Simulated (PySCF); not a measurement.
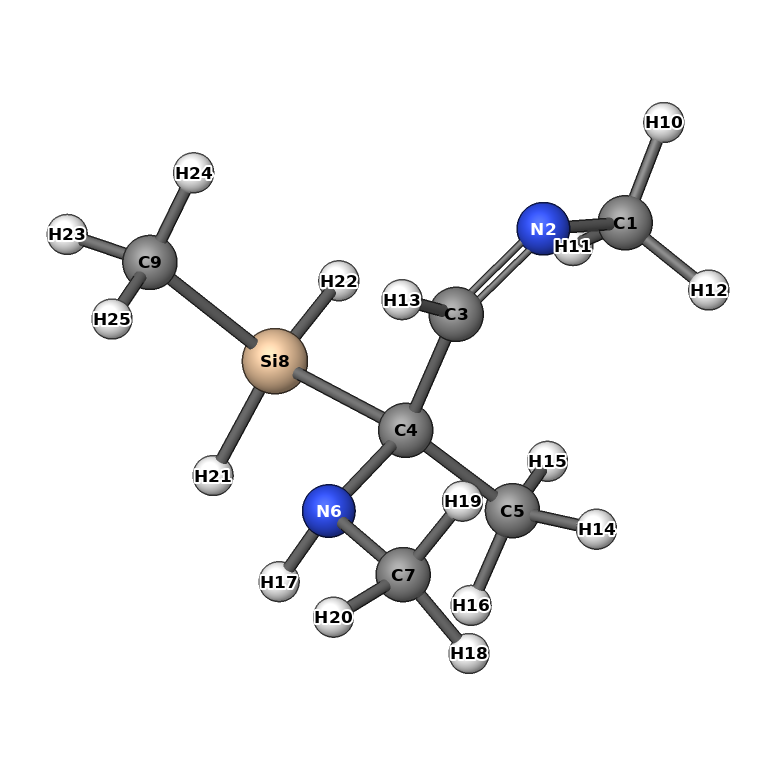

The questions are on isotropic NMR shieldings of the C atoms. Computed geometry: GFN2-xTB optimisation. No frequency run is at hand to confirm it as a minimum. Method: GIAO PBE0/pcSseg-1 NMR shielding, non-relativistic, gas phase (PySCF 2.14.0).

List the isotropic NMR shieldings of the C atoms.

| atom | σ (ppm) |
| --- | --- |
| C1 | 145.9 |
| C3 | 11.2 |
| C4 | 132.5 |
| C5 | 163.6 |
| C7 | 153.9 |
| C9 | 196.0 |

The geometry is semi-empirical. Around Si such bond lengths and angles can be off by a tenth of an ångström or more and by several degrees, and values that hang on the shape move with them.

The PBE0/pcSseg-1 NMR shielding run behind this (25 atoms in its input) needed 79 s on one thread of Arm Neoverse V1, with a peak memory of 1.1 GiB. The host was shared with other jobs, which can slow a run.
